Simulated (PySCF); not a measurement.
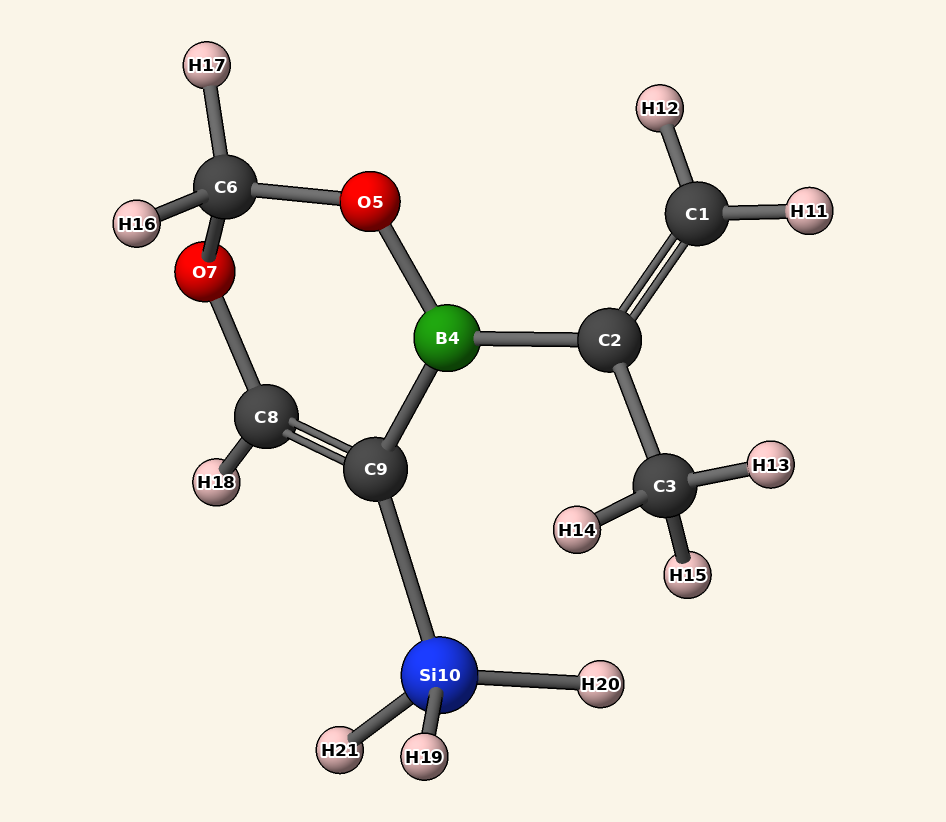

The questions are on IAO charges. Computed geometry: GFN2-xTB optimisation. No frequency run is at hand to confirm it as a minimum. Method: PBE0/pcSseg-1, gas phase (PySCF 2.14.0).

Question: Which atom carries the highest charge (most positive or least negative)?

Answer: Si10 (0.61 e).

Question: And the lowest?

Answer: C9 (−0.51 e).

List the IAO charges.

```
atom  value (e)
  C1      −0.29
  C2      −0.11
  C3      −0.41
  B4       0.34
  O5      −0.37
  C6       0.14
  O7      −0.33
  C8       0.12
  C9      −0.51
Si10       0.61
 H11       0.14
 H12       0.15
 H13       0.14
 H14       0.14
 H15       0.14
 H16       0.13
 H17       0.17
 H18       0.16
 H19      −0.12
 H20      −0.12
 H21      −0.12
```

The geometry is semi-empirical. Around B, Si such bond lengths and angles can be off by a tenth of an ångström or more and by several degrees, and values that hang on the shape move with them.

The PBE0/pcSseg-1 NMR shielding run behind this (21 atoms in its input) needed 86 s (wall time) on one thread of Arm Neoverse N1, with a peak memory of 1 GiB. The host was shared, so the time is rough.
